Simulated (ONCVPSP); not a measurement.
Pseudopotential generation for Gd

System: gadolinium (Gd, Z = 64), core [Kr] 4d10 5s2, reference valence 4f7 5p6 5d1 6s1.5 6p0.5, valence charge 16.
Method: ONCV potential, PBE, scalar-relativistic, made with ONCVPSP 4.0.1.

**Input file**
```
# ATOM AND REFERENCE CONFIGURATION
# atsym  z   nc   nv     iexc    psfile
  Gd 64.00   10    5        4      upf
#
#   n    l    f
    1    0    2.00
    2    0    2.00
    2    1    6.00
    3    0    2.00
    3    1    6.00
    3    2   10.00
    4    0    2.00
    4    1    6.00
    4    2   10.00
    5    0    2.00
    4    3    7.00
    5    1    6.00
    5    2    1.00
    6    0    1.50
    6    1    0.50
#
# PSEUDOPOTENTIAL AND OPTIMIZATION
# lmax
    3
#
#   l,   rc,      ep,       ncon, nbas, qcut
    0    3.65    0.00    4    7    1.80
    1    3.10    0.00    4    7    5.10
    2    2.50    0.00    4    7    4.60
    3    0.90    0.00    4    8   20.90
#
# LOCAL POTENTIAL
# lloc, lpopt,  rc(5),   dvloc0
    3    5    0.90    0.00
#
# VANDERBILT-KLEINMAN-BYLANDER PROJECTORs
# l, nproj, debl
    0    1    0.60
    1    2    1.60
    2    1    2.70
    3    0    3.40
#
# MODEL CORE CHARGE
# icmod, fcfact, rcfact
    1    0.40    0.00
#
# LOG DERIVATIVE ANALYSIS
# epsh1, epsh2, depsh
   -3.00    5.00    0.02
#
# OUTPUT GRID
# rlmax, drl
    6.00    0.01
#
# TEST CONFIGURATIONS
# ncnf
    4
# nvcnf
#   n    l    f
    5
    4    3    7.00
    5    1    6.00
    5    2    1.00
    6    0    2.00
    6    1    0.00
#
    5
    4    3    7.00
    5    1    6.00
    5    2    1.00
    6    0    1.00
    6    1    0.00
#
    5
    4    3    7.00
    5    1    6.00
    5    2    1.00
    6    0    0.00
    6    1    0.00
#
    5
    4    3    7.00
    5    1    6.00
    5    2    1.00
    6    0    0.00
    6    1    2.00
#
```

Hardware: 1 CPU thread, shared host.

Launched with:
```bash
oncvpsp.x < Gd.dat > Gd.out
```

**The program's output (extracts)**
```
ONCVPSP  (Optimized Norm-Conservinng Vanderbilt PSeudopotential)
scalar-relativistic version 4.0.1

#   n    l    f        energy (Ha)
    1    0    2.00    -1.8413478E+03
    2    0    2.00    -3.0405035E+02
    2    1    6.00    -2.7055575E+02
    3    0    2.00    -6.7424708E+01
    3    1    6.00    -5.7050196E+01
    3    2   10.00    -4.3362709E+01
    4    0    2.00    -1.3600886E+01
    4    1    6.00    -1.0181541E+01
    4    2   10.00    -5.4528246E+00
    5    0    2.00    -1.8524383E+00
    4    3    7.00    -3.4387297E-01
    5    1    6.00    -1.0262342E+00
    5    2    1.00    -1.1233942E-01
    6    0    1.50    -1.6570004E-01
    6    1    0.50    -6.0205547E-02

Reference configufation results
  iterations    33
  all-electron total energy (Ha)   -1.12710677D+04

Begin loop to  construct optimized pseudo wave functions
and semi-local pseudopoentials for all angular momenta

Calculating optimized projector #   1

 for l=   0

    Fraction of norm inside rc  0.466313
    Optimizing pswf for qcut=   1.81 a_B^-1,  ecut=   1.63 Ha
    Residual kinetic energy error=  1.38D-03 Ha

    Energy error per electron        Cutoff
         Ha          eV             Ha
         0.01000     0.27211        0.91
         0.00100     0.02721        1.85
         0.00010     0.00272        7.17
         0.00001     0.00027        9.11

Calculating optimized projector #   1

 for l=   1

    Fraction of norm inside rc  0.986437
    Optimizing pswf for qcut=   5.11 a_B^-1,  ecut=  13.04 Ha
    Residual kinetic energy error=  8.87D-09 Ha

    Energy error per electron        Cutoff
         Ha          eV             Ha
         0.01000     0.27211        5.56
         0.00100     0.02721        7.34
         0.00010     0.00272        8.84
         0.00001     0.00027       10.21

Calculating optimized projector #   2

 for l=   1

    Fraction of norm inside rc  0.083457
    Optimizing pswf for qcut=   5.11 a_B^-1,  ecut=  13.04 Ha
    Residual kinetic energy error=  2.46D-09 Ha

    Energy error per electron        Cutoff
         Ha          eV             Ha
         0.01000     0.27211        3.56
         0.00100     0.02721        5.57
         0.00010     0.00272        7.24
         0.00001     0.00027        8.63

Calculating optimized projector #   1

 for l=   2

    Fraction of norm inside rc  0.505307
    Optimizing pswf for qcut=   4.60 a_B^-1,  ecut=  10.57 Ha
    Residual kinetic energy error=  3.81D-05 Ha

    Energy error per electron        Cutoff
         Ha          eV             Ha
         0.01000     0.27211        5.89
         0.00100     0.02721        8.06
         0.00010     0.00272        9.79
         0.00001     0.00027       17.06

Calculating optimized projector #   1

 for l=   3

    Fraction of norm inside rc  0.637633
    Optimizing pswf for qcut=  20.89 a_B^-1,  ecut= 218.27 Ha
    Residual kinetic energy error=  9.19D-07 Ha

    Energy error per electron        Cutoff
         Ha          eV             Ha
         0.01000     0.27211      144.20
         0.00100     0.02721      166.89
         0.00010     0.00272      185.52
         0.00001     0.00027      200.58

Construct Vanderbilt / Kleinmman-Bylander projectors

B matrix Hermiticity error, ll=   1
   1   2    4.5986E-05

  Orthonormal projector coefficients  2.0495E+01  5.4689E-01

Model core correction analysis
  based on d2Exc/dn_idn_j

d2excae - all-electron derivatives

   -2.030013D-02   -9.329479D-03   -3.205370D-03   -1.132228D-03
   -4.398610D-04
   -9.328838D-03   -2.339247D-02   -1.245199D-02   -2.677081D-03
   -7.993371D-04
   -3.221266D-03   -1.254426D-02   -1.633048D-02   -9.924717D-03
   -2.422980D-03
   -1.175159D-03   -2.898326D-03   -1.088376D-02   -1.201409D-02
   -3.566416D-03
   -4.750887D-04   -9.667222D-04   -3.727566D-03   -4.963451D-03
   -1.699207D-03

d2excps - pseudofunction derivatives with no core correction

   -5.217924D-02   -1.574681D-02   -3.871544D-03   -7.290167D-04
   -8.128597D-04
   -1.574633D-02   -2.650650D-02   -1.384559D-02   -3.264939D-03
   -9.033901D-04
   -3.887477D-03   -1.393821D-02   -1.753712D-02   -1.075585D-02
   -2.478251D-03
   -7.721083D-04   -3.486977D-03   -1.171837D-02   -1.219222D-02
   -3.598051D-03
   -8.482653D-04   -1.071423D-03   -3.788128D-03   -5.001207D-03
   -1.736215D-03

rms 2nd derivative error    6.685257E-03

Polynomial model core charge

d2excps - pseudofunction derivatives with core correction

   -3.622440D-02   -1.156284D-02   -3.275465D-03   -6.641097D-04
   -5.753899D-04
   -1.156228D-02   -2.168062D-02   -1.230809D-02   -3.093964D-03
   -7.332550D-04
   -3.291366D-03   -1.240031D-02   -1.644028D-02   -1.038846D-02
   -2.405055D-03
   -7.070457D-04   -3.315196D-03   -1.134732D-02   -1.188423D-02
   -3.513315D-03
   -6.106319D-04   -9.006046D-04   -3.709584D-03   -4.910384D-03
   -1.692381D-03

rms 2nd derivative error    3.273144E-03

Pseudoatom total energy  -86.614027

Diagnostic tests using Vanderbilt-Kleinman-Bylander pseudopotentials
  1 or more projectors used as specified by nproj input data

   l    rcore       rmatch      e in        delta e   norm test  slope test

   0   3.6659112   3.7772162  -0.1657000  -0.0000002   0.9999999   1.0000046

   1   3.1005482   3.1946875  -1.0262342   0.0000004   1.0000972   1.0000914
   1   3.1005482   3.1946875  -0.0602055   0.0000004   1.0000110   1.0000088

   2   2.5148330   2.5911888  -0.1123394   0.0000002   1.0000008   1.0000021

   3   0.9041791   0.9316319  -0.3438730   0.0000855   1.0000222   0.9999090

 Testing for bound ghosts
   n   l    E NL Schr. Eq   E Basis Diag.   E Cutoff

       0                      -48.666869      9.33  WARNING - GHOST(-)
       0                      -14.383984      9.33  WARNING - GHOST(-)
       0                       -0.592430      9.33  WARNING - GHOST(-)
   1   0       -0.165700       -0.165358      9.33

       1                      -18.355570     23.46  WARNING - GHOST(-)
   2   1       -1.026234       -1.022833     23.46
   3   1       -0.060205       -0.047378     23.46

       2                       -9.840044     29.03  WARNING - GHOST(-)
   3   2       -0.112339       -0.109076     29.03

 Testing for highly-localized positive-energy ghosts
       l    <radius>/rc     E Basis Diag.   E Cutoff

Test configuration 0

   n   l     f        eae           eps        diff
   1   0  2.0000-1841.34780486
   2   0  2.0000 -304.05035200
   2   1  6.0000 -270.55574580
   3   0  2.0000  -67.42470844
   3   1  6.0000  -57.05019647
   3   2 10.0000  -43.36270907
   4   0  2.0000  -13.60088564
   4   1  6.0000  -10.18154093
   4   2 10.0000   -5.45282461
   5   0  2.0000   -1.85243834
   4   3  7.0000   -0.34387297   -0.34378744    8.55D-05
   5   1  6.0000   -1.02623418   -1.02623381    3.78D-07
   5   2  1.0000   -0.11233942   -0.11233926    1.59D-07
   6   0  1.5000   -0.16570004   -0.16570025   -2.15D-07
   6   1  0.5000   -0.06020555   -0.06020516    3.84D-07

    Total energies and differences
      AE_ref= -1.12710677D+04  AE_tst= -1.12710677D+04  dif=  0.00D+00
      PS_ref= -8.66140271D+01  PS_tst= -8.66140271D+01  dif=  2.57D-12
      PSP excitation error= -2.57D-12

Test configuration 1

   n   l     f        eae           eps        diff
   1   0  2.0000-1841.32329295
   2   0  2.0000 -304.02607810
   2   1  6.0000 -270.53147182
   3   0  2.0000  -67.40048395
   3   1  6.0000  -57.02597185
   3   2 10.0000  -43.33848399
   4   0  2.0000  -13.57659179
   4   1  6.0000  -10.15724169
   4   2 10.0000   -5.42852876
   5   0  2.0000   -1.82793988
   4   3  7.0000   -0.31960196   -0.32139223   -1.79D-03
   5   1  6.0000   -1.00195343   -1.00265557   -7.02D-04
   5   2  1.0000   -0.09308578   -0.09310655   -2.08D-05
   6   0  2.0000   -0.15162985   -0.15149389    1.36D-04

    Total energies and differences
      AE_ref= -1.12710677D+04  AE_tst= -1.12711197D+04  dif= -5.20D-02
      PS_ref= -8.66140271D+01  PS_tst= -8.66660013D+01  dif= -5.20D-02
      PSP excitation error= -3.27D-05

Test configuration 2

   n   l     f        eae           eps        diff
   1   0  2.0000-1841.55764028
   2   0  2.0000 -304.25927841
   2   1  6.0000 -270.76474124
   3   0  2.0000  -67.63334664
   3   1  6.0000  -57.25884306
   3   2 10.0000  -43.57134549
   4   0  2.0000  -13.80953925
   4   1  6.0000  -10.39020297
   4   2 10.0000   -5.66145858
   5   0  2.0000   -2.06090639
   4   3  7.0000   -0.55235424   -0.55192133    4.33D-04
   5   1  6.0000   -1.23463532   -1.23462306    1.23D-05
   5   2  1.0000   -0.30882791   -0.30899744   -1.70D-04
   6   0  1.0000   -0.34088189   -0.34108743   -2.06D-04

    Total energies and differences
      AE_ref= -1.12710677D+04  AE_tst= -1.12708755D+04  dif=  1.92D-01
      PS_ref= -8.66140271D+01  PS_tst= -8.64217040D+01  dif=  1.92D-01
      PSP excitation error= -1.14D-04

Test configuration 3

   n   l     f        eae           eps        diff
   1   0  2.0000-1841.83372001
   2   0  2.0000 -304.53364645
   2   1  6.0000 -271.03922720
   3   0  2.0000  -67.90680933
   3   1  6.0000  -57.53232382
   3   2 10.0000  -43.84486862
   4   0  2.0000  -14.08317225
   4   1  6.0000  -10.66389317
   4   2 10.0000   -5.93516214
   5   0  2.0000   -2.33421192
   4   3  7.0000   -0.82556784   -0.81919639    6.37D-03
   5   1  6.0000   -1.50610298   -1.50353969    2.56D-03
   5   2  1.0000   -0.55777293   -0.55744230    3.31D-04

    Total energies and differences
      AE_ref= -1.12710677D+04  AE_tst= -1.12704308D+04  dif=  6.37D-01
      PS_ref= -8.66140271D+01  PS_tst= -8.59765462D+01  dif=  6.37D-01
      PSP excitation error= -6.10D-04

Test configuration 4

   n   l     f        eae           eps        diff
   1   0  2.0000-1841.41594009
   2   0  2.0000 -304.11778720
   2   1  6.0000 -270.62317328
   3   0  2.0000  -67.49196326
   3   1  6.0000  -57.11745125
   3   2 10.0000  -43.42997379
   4   0  2.0000  -13.66839516
   4   1  6.0000  -10.24907399
   4   2 10.0000   -5.52035947
   5   0  2.0000   -1.92056251
   4   3  7.0000   -0.41129888   -0.40398872    7.31D-03
   5   1  6.0000   -1.09338315   -1.09057396    2.81D-03
   5   2  1.0000   -0.16435537   -0.16416797    1.87D-04
   6   1  2.0000   -0.08842133   -0.08841479    6.54D-06

    Total energies and differences
      AE_ref= -1.12710677D+04  AE_tst= -1.12709037D+04  dif=  1.64D-01
      PS_ref= -8.66140271D+01  PS_tst= -8.64495773D+01  dif=  1.64D-01
      PSP excitation error= -4.50D-04
```

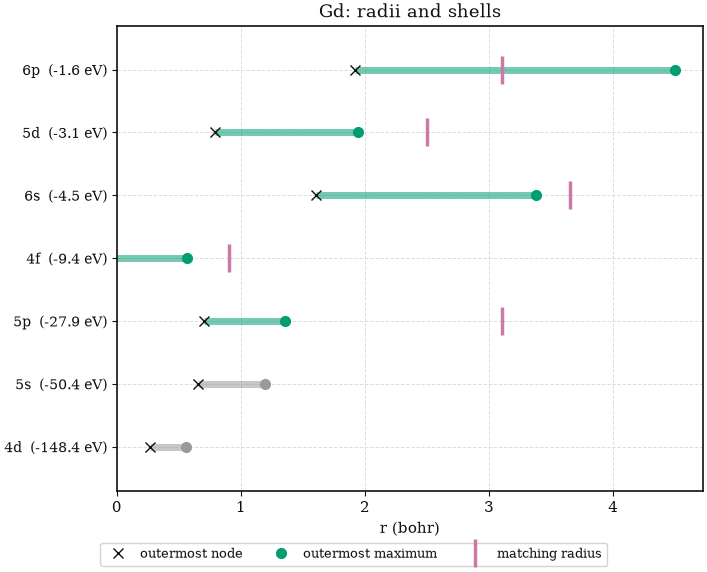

**Figure 1.** Outer shells of the all-electron reference atom: each bar runs from the outermost node (or the nucleus) to the outermost maximum of u(r); the tick is the radius chosen for the pseudo-wave. Shells without a tick have no pseudo-wave of their own. Levels, nodes and maxima are from ld1.x, scalar-relativistic.

- Radii against the shells: 5p: 3.10 bohr, outside the maximum; 4f: 0.90 bohr, outside the maximum; 6s: 3.65 bohr, outside the maximum; 5d: 2.50 bohr, outside the maximum; 6p: 3.10 bohr, between node and maximum.

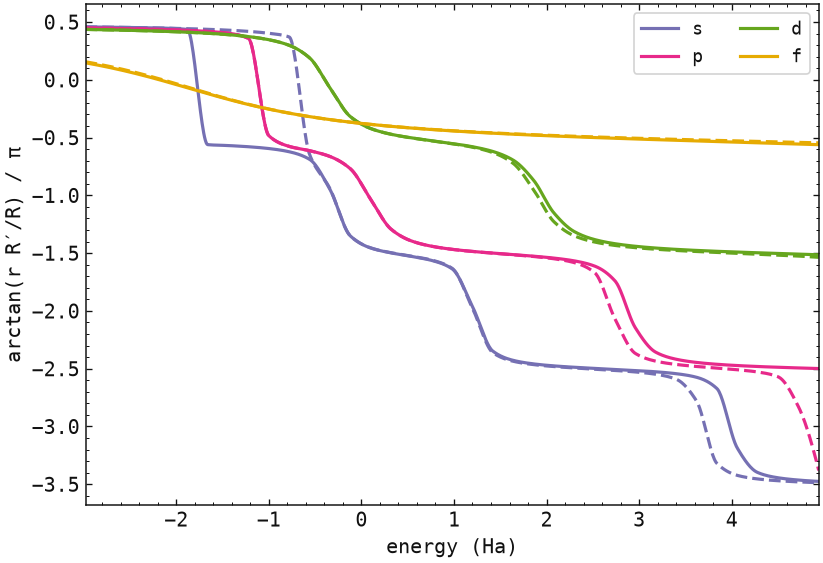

**Figure 2.** Unwrapped phase arctan(r R′/R) in units of π against energy, all-electron (solid) and pseudo (dashed); the pseudo phase is matched to the all-electron one at the reference energy. Here R(r) is the radial function. A near-vertical step is a level narrower than the spacing of the points behind the curves.

- Range over which the phases agree within 0.05 rad: s: between about -0.5 and 1.2 Ha; p: up to about 2.3 Ha; d: up to about 1.5 Ha; f: up to about 4.9 Ha.
- Ghost states: Going away from the reference energies, the phases part by more than π/2 in: s at about 3.8 Ha (above its reference energy, pseudo phase lower); s at about -0.7 Ha (below its reference energy, pseudo phase higher, at the flagged ghost); p at about 4.8 Ha (above its reference energy, pseudo phase lower). Such a step is either a state that only one of the two atoms has or an ordinary level shifted in energy. The separate test gives: GHOST(-) flagged for s at -1324.3 eV, s at -391.4 eV, s at -16.1 eV, p at -499.5 eV, d at -267.8 eV; no localised positive-energy state flagged. The other bound ghosts lie below the range of the plot.

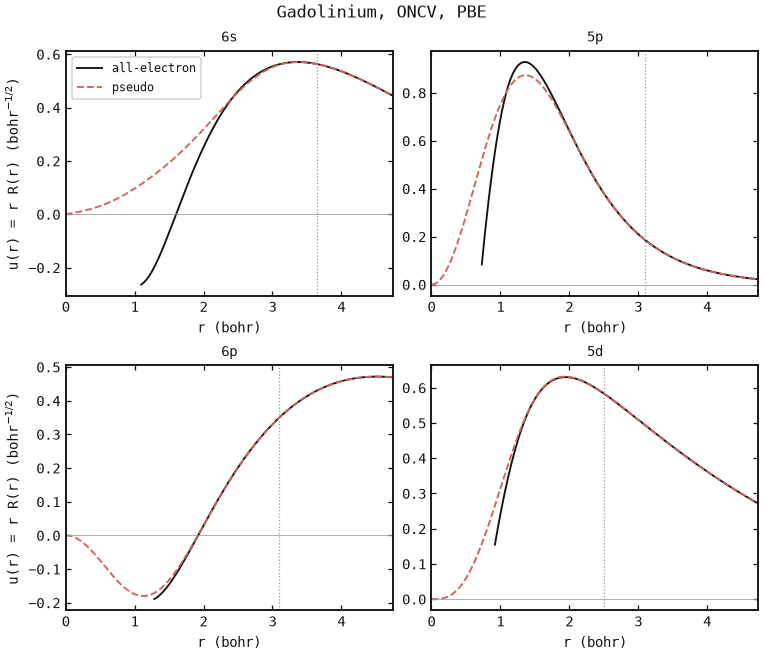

**Figure 3.** Pseudo-waves (dashed) against the all-electron radial functions (solid). Dotted lines mark the matching radii. The innermost oscillations of some all-electron curves aren't drawn. Pseudo-waves: 6s has no node; 5p has no node; 6p has a node at about 1.9 bohr; 5d has no node. A node in 6p is expected, since a lower shell of the same l is also in the valence and the two must stay orthogonal.

**Results in brief**

- outcome: generated, with a ghost state
- cutoffs needed: 167 Ha and 186 Ha (the cutoffs at which the residual kinetic energy of the hardest occupied pseudo-wave falls to 1 and 0.1 mHa per electron)
- ghost test: GHOST(-) flagged for s at -1324.3 eV, s at -391.4 eV, s at -16.1 eV, p at -499.5 eV, d at -267.8 eV; no localised positive-energy state flagged
- largest excitation error: -17 meV (all-electron minus pseudo) for 4f7 5p6 5d1 6s0 6p0, out of 4 test configurations
- rms error of d²Exc/dni dnj: 6.69 mHa without and 3.27 mHa with the model core
- range over which the phases arctan(r R′/R) at the test radius agree within 0.05 rad (a looser test near the poles than one of phase shifts): s: between about -0.5 and 1.2 Ha; p: up to about 2.3 Ha; d: up to about 1.5 Ha; f: up to about 4.9 Ha
- wall time: 4.1 s

**Notes**

The potential has a bound ghost state, so it can't be used as it stands.
